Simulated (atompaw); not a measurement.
# Run report: Fr, pseudopotential generation

Francium (Fr, Z = 87), core [Xe] 4f14 5d10, reference valence 6s2 6p6 6d0.5 7s0.5 7p0, valence charge 9. Level asked for: PAW (atompaw) potential, LDA (PW92), scalar-relativistic, made with atompaw 4.2.0.5.

Input:
```
Fr 87
LDA-PW scalarrelativistic loggrid 2001 logderivrange -4 5 226
7 7 6 4 0 0
7 0 0.5
7 1 0
6 2 0.5
0 0 0
c
c
c
c
c
v
v
c
c
c
c
v
v
c
c
c
v
c
2
3.00 2.40 2.35 1.85
n
n
y
1.25
n
custom rrkj gramschmidtortho sinc
3 0 vpsmatchnc
2.55
2.60
3.00
3.00
3.00
3.00
```

The lines that ask for output files, and the closing END, are left off the end of the input.

Hardware: 1 CPU thread, shared host.

Launched with:
```bash
atompaw < Fr.input > Fr.log
```

Log:
```
 Completed calculations for Fr (AE)

 Exchange-correlation type: LDA, Perdew-Wang correlation

 Radial integration grid is logarithmic
 r0 =   7.9439872E-05 h =   6.9112689E-03   n =      2001 rmax =   8.0000000E+01

 Scalar relativistic calculation

 AEatom converged in  39 iterations
   nz     =  87.00
   delta  =       2.572588148896E-14

 All Electron Orbital energies:
  n  l      occupancy      energy
  1  0      2.0000000E+00 -7.4486068E+03
  2  0      2.0000000E+00 -1.3627379E+03
  3  0      2.0000000E+00 -3.3613638E+02
  4  0      2.0000000E+00 -8.1277727E+01
  5  0      2.0000000E+00 -1.6332797E+01
  6  0      2.0000000E+00 -2.1294714E+00
  7  0      5.0000000E-01 -1.8378836E-01
  2  1      6.0000000E+00 -1.1518715E+03
  3  1      6.0000000E+00 -2.7674326E+02
  4  1      6.0000000E+00 -6.1842870E+01
  5  1      6.0000000E+00 -1.0573310E+01
  6  1      6.0000000E+00 -9.2683806E-01
  7  1      0.0000000E+00 -6.2205632E-02
  3  2      1.0000000E+01 -2.2080413E+02
  4  2      1.0000000E+01 -4.0824464E+01
  5  2      1.0000000E+01 -4.2621587E+00
  6  2      5.0000000E-01 -3.7434440E-02
  4  3      1.4000000E+01 -1.7991541E+01

 Total energy
   Total                    :   -48492.11892546895251

 ---
 Completed calculations for Fr (SC)

 Exchange-correlation type: LDA, Perdew-Wang correlation

 Radial integration grid is logarithmic
 r0 =   7.9439872E-05 h =   6.9112689E-03   n =      2001 rmax =   8.0000000E+01

 Scalar relativistic calculation

 SCatom converged in   4 iterations
   nz     =  87.00
   delta  =       8.906103767704E-14

 Valence Electron Orbital energies:
  n  l      occupancy      energy
   6  0      2.0000000E+00 -2.1294714E+00
   7  0      5.0000000E-01 -1.8378836E-01
   6  1      6.0000000E+00 -9.2683806E-01
   7  1      0.0000000E+00 -6.2205633E-02
   6  2      5.0000000E-01 -3.7434437E-02

 Total energy
   Total                    :   -48492.11892549306503
   Valence                  :     -860.46830966901086

 PAW parameters:
       lmax =            2
         rc =    3.0016088881595420
        irc =         1526
   rc_shape =    2.4060376977547575
    rc_vloc =    2.3566633580120389
    rc_core =    1.8502914209230712
   Vloc: VPS match (norm-conservation) with l= 3;e=   0.0000E+00
   Projector type: RRKJ pseudization + Gram-Schmidt ortho.
   Sinc^2 compensation charge shape zeroed at   2.4060E+00

 Number of basis functions     6
 No.   n  nodes  l      Energy         Cp coeff         Occ
  1    6    5    0   -0.2129471E+01  0.1000000E+01  0.2000000E+01
  2    7    6    0   -0.1837884E+00  0.4119043E-02  0.5000000E+00
  3    6    4    1   -0.9268381E+00  0.1000000E+01  0.6000000E+01
  4    7    5    1   -0.6220563E-01 -0.1516253E-01  0.0000000E+00
  5    6    3    2   -0.3743444E-01  0.1000000E+01  0.5000000E+00
  6  999    4    2    0.1250000E+01  0.3664902E-01  0.0000000E+00

 Eigenvalues of overlap operator (in the basis of projectors):
    1       -3.35898555E+00
    2        2.15557254E-02
    3        1.22737338E-01
    4        3.02315917E-01
    5        3.46950168E+01
    6        4.06725932E+01

The overlap operator has at least one negative eigenvalue!
It might be not positive definite...
Program is stopping.
This probably means that your projectors are too similar
or that your PAW basis is incomplete.
Advice: try to change your input parameters (f.i. : reference energies).
```

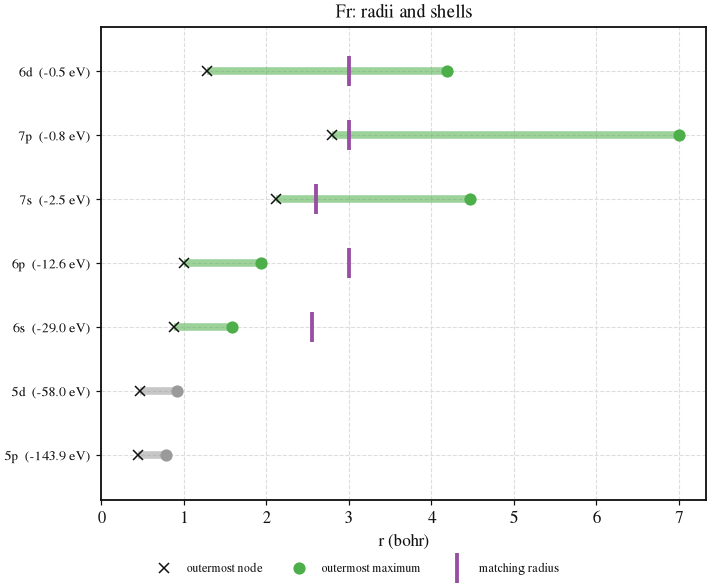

**Figure 1.** Outer shells of the all-electron reference atom: each bar runs from the outermost node (or the nucleus) to the outermost maximum of u(r); the tick is the radius chosen for the pseudo-wave. Shells without a tick have no pseudo-wave of their own. Levels, nodes and maxima are from ld1.x, scalar-relativistic.

- Radii against the shells: 6s: 2.55 bohr, outside the maximum; 6p: 3.00 bohr, outside the maximum; 7s: 2.60 bohr, between node and maximum; 7p: 3.00 bohr, between node and maximum; 6d: 3.00 bohr, between node and maximum.

Outcome:

| quantity | value |
| --- | --- |
| outcome | ended with an error |
| wall time | 14 s |

What went wrong:

The generator stopped with the message “atompaw: The overlap operator has at least one negative eigenvalue!”. In words: the overlap operator built from these waves and projectors is not positive definite.
